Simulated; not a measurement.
C$_{2}$H$_{5}$AlGe: several calculations on one system

Part 1: Relaxation

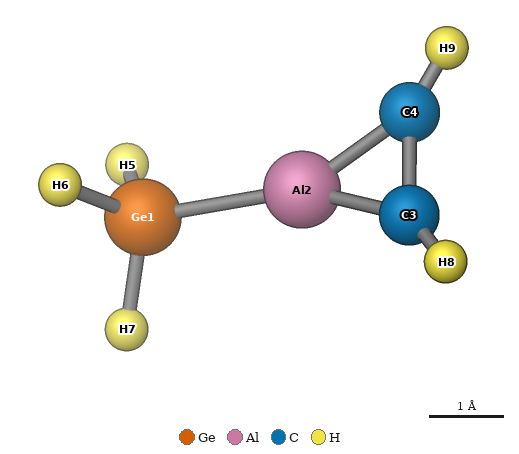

This is the input geometry for a relaxation of C₂H₅AlGe. The picture is a ball-and-stick view, seen at a tilt.

The run was meant to prepare an end point of a later path (hydrogen shift) calculation, from a guessed geometry; whether the relaxed structure still is that end point isn't judged here.

Computed with RKS PBE0/def2-SVP.

Input file:
```yaml
crystal:
  periodic: [false, false, false]
  atoms:
    - { symbol: Ge, position_ang: [-0.3428, 1.4851, -1.2988] }
    - { symbol: Al, position_ang: [0.0474, -0.341, 0.195] }
    - { symbol: C, position_ang: [-0.3488, -1.5495, 1.4847] }
    - { symbol: C, position_ang: [1.1389, -1.5366, 1.094] }
    - { symbol: H, position_ang: [0.5783, 1.4506, -2.5372] }
    - { symbol: H, position_ang: [-0.1753, 2.881, -0.5548] }
    - { symbol: H, position_ang: [-1.8285, 1.4534, -1.8097] }
    - { symbol: H, position_ang: [-1.0443, -1.9489, 2.1366] }
    - { symbol: H, position_ang: [2.0637, -1.9404, 1.2731] }
basis:
  gaussian: { orbitals: def2-SVP }
hamiltonian:
  xc: pbe0
relax:
  f_tol: 0.02
  max_steps: 50
output:
  orbitals: {}
```

Launched with:
```bash
dft run input.yaml --threads 2 --pin off --max-ram 3072MiB --backend cpu --events-out ev --progress --plain --runs-dir out
```

Predict the outcome.

Answer. The energy falls by 27.3 kcal/mol in 4 geometry steps. Largest force component: 7.3 eV/Å at the start, 0.017 eV/Å at the end. The largest move after the best rigid fit is that of H8, 0.38 Å. By element the largest moves are H 0.38 Å, Ge 0.14 Å, Al 0.10 Å, C 0.09 Å. Near-neighbour distances that change, for instance: C3–C4 1.538 → 1.368 Å, C4–H9 1.025 → 1.099 Å, C3–H8 1.034 → 1.099 Å, Ge1–Al2 2.391 → 2.454 Å. Among the angles between lasting bonds that change: C3–C4–H9 145.6° → 128.7°, C4–C3–H8 144.5° → 128.7°, Al2–C3–H8 148.7° → 162.8°.

The structure at the end:

```xyz
9

Ge   -0.3926    1.5926   -1.3766
Al    0.0633   -0.2458    0.1844
C    -0.2666   -1.5449    1.4886
C     1.0514   -1.5263    1.1235
H     0.5516    1.5341   -2.5918
H    -0.1827    2.9476   -0.6740
H    -1.8446    1.5398   -1.8873
H    -0.7658   -2.1900    2.2244
H     1.8746   -2.1535    1.4918
```

After the run, drawn alike:

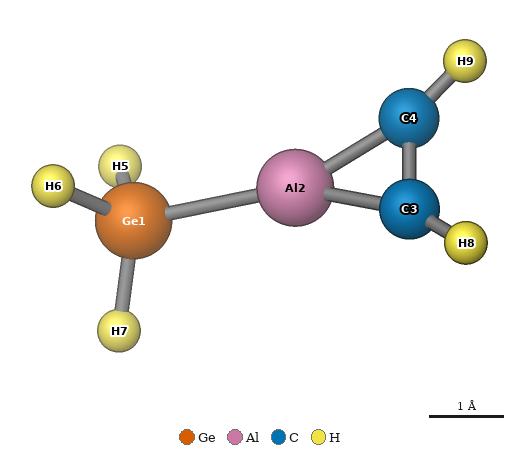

Part 2: Relaxation

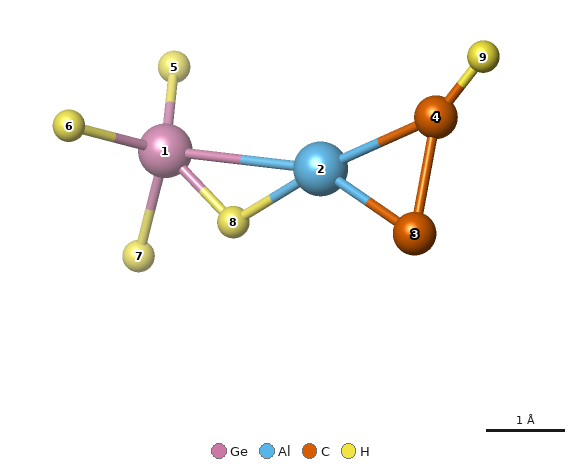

C2H5AlGe, before the relaxation. A ball-and-stick model, seen at a tilt.

The run was meant to prepare an end point of a later path (hydrogen shift) calculation, from a guessed geometry; whether the relaxed structure still is that end point isn't judged here.

The calculation used RKS PBE0/def2-SVP.

Input
```yaml
crystal:
  periodic: [false, false, false]
  atoms:
    - { symbol: Ge, position_ang: [-0.3428, 1.4851, -1.2988] }
    - { symbol: Al, position_ang: [0.0474, -0.341, 0.195] }
    - { symbol: C, position_ang: [-0.3488, -1.5495, 1.4847] }
    - { symbol: C, position_ang: [1.1389, -1.5366, 1.094] }
    - { symbol: H, position_ang: [0.5783, 1.4506, -2.5372] }
    - { symbol: H, position_ang: [-0.1753, 2.881, -0.5548] }
    - { symbol: H, position_ang: [-1.8285, 1.4534, -1.8097] }
    - { symbol: H, position_ang: [-0.97259, 0.51012, -0.58399] }
    - { symbol: H, position_ang: [2.0637, -1.9404, 1.2731] }
basis:
  gaussian: { orbitals: def2-SVP }
hamiltonian:
  xc: pbe0
relax:
  f_tol: 0.02
  max_steps: 50
```

Launched with:
```bash
dft run input.yaml --threads 2 --pin off --max-ram 3072MiB --backend cpu --events-out ev --progress --plain --runs-dir out
```

Q: What does the optimiser find from here?

A: H8 moves most after the best rigid fit: 2.04 Å. Largest moves by element: H 2.04 Å, C 1.21 Å, Al 0.95 Å, Ge 0.32 Å. Some distances before and after: Ge1–H8 1.363 → 3.585 Å, Al2–C4 1.852 → 3.136 Å, C3–C4 1.538 → 1.223 Å, Al2–C3 1.811 → 1.914 Å. Bonds break, among them: Al2–C4 (1.85 → 3.14 Å), Ge1–H8 (1.36 → 3.59 Å). Among the angles between lasting bonds that change: Al2–C3–C4 66.5° → 178.7°, Ge1–Al2–H8 32.2° → 122.5°, Ge1–Al2–C3 156.7° → 119.3°. After 20 geometry steps the energy has fallen by 160.5 kcal/mol. The largest force component goes from 8.9 to 0.0027 eV/Å. The run took 23 s on 2 threads of AMD EPYC 9R45 96-Core Processor (Zen 5) (shared host), peak memory 0.25 GiB.

Step by step:

```tsv
step	E − E(0), kcal/mol	largest force component, eV/Å
0	0.00	8.8794
1	-47.89	4.3255
2	-67.38	6.9413
3	-84.62	1.2295
4	-95.65	1.4366
5	-107.44	1.3035
6	-117.76	0.6846
7	-125.22	0.5747
8	-131.12	0.7099
9	-137.17	0.7458
10	-143.80	0.8025
11	-149.03	0.7804
12	-153.61	0.5015
13	-156.93	0.7036
14	-159.35	0.3629
15	-159.84	0.2455
16	-159.93	0.3005
17	-160.41	0.2309
18	-160.51	0.0514
19	-160.51	0.1280
20	-160.51	0.0027
```

The structure at the end:

```xyz
9

Ge   -0.3486    1.7064   -1.5298
Al   -0.8411   -0.0090    0.1814
C     0.5717   -1.1351    0.8131
C     1.4914   -1.8420    1.1993
H     0.9347    1.4079   -2.3310
H    -0.1553    3.0911   -0.8702
H    -1.5034    1.8652   -2.5422
H    -2.2887   -0.2057    0.8010
H     2.2995   -2.4660    1.5407
```

After the run, drawn alike:

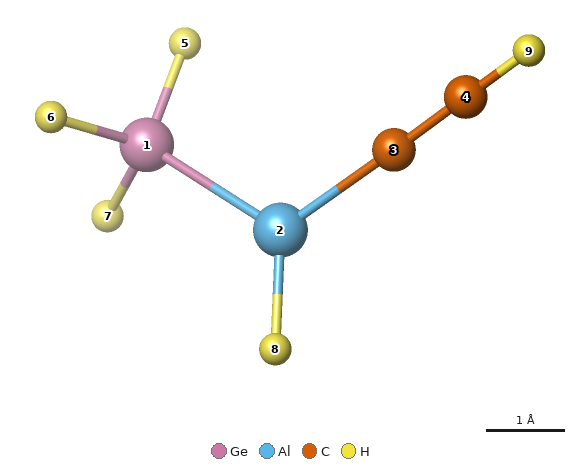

Part 3: Path

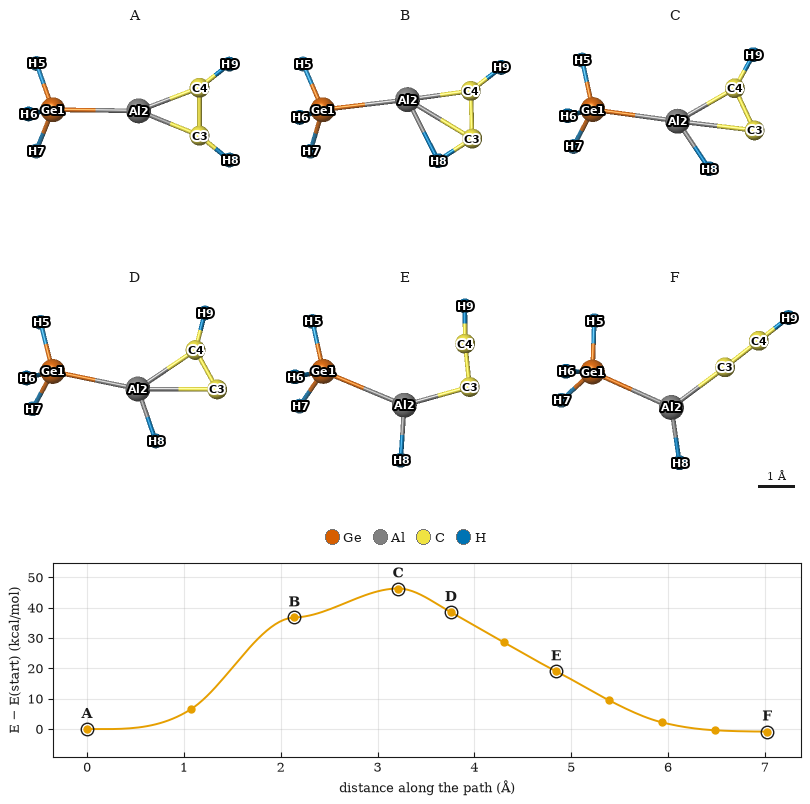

A nudged-elastic-band calculation for C2H5AlGe. Images are numbered from 0 (start) to 10 (end). Frames A to F are images 0, 2, 3, 4, 6, 10. Style: ball-and-stick. Shown face on.

Theory: RKS PBE0/def2-SVP. Settings: 9 movable images; climbing image; force threshold 0.03 eV/Å; iteration limit 60; starting path through a guess of the saddle point.

### Read off the barrier and say what moves.

Breaking: Al2–C4 (1.87 → 1.88 at the top → 3.14 Å), C3–H8 (1.10 → 1.69 at the top → 3.01 Å). Forming: Al2–H8 (2.94 → 1.63 at the top → 1.59 Å). The energy climbs by 46.4 kcal/mol to image 3 and then falls by 47.2 kcal/mol, so the end point sits at −0.8 kcal/mol. The band converged in 25 iterations. The largest component of the band force went from 16 to 0.026 eV/Å. The climbing image converged on the top of the path. Its vibrational analysis gives one imaginary mode (790i cm⁻¹), as a transition state must have.

The run took 3.5 min on 2 threads of AMD EPYC 9R45 96-Core Processor (Zen 5), with other jobs on the host, peak memory 0.28 GiB.
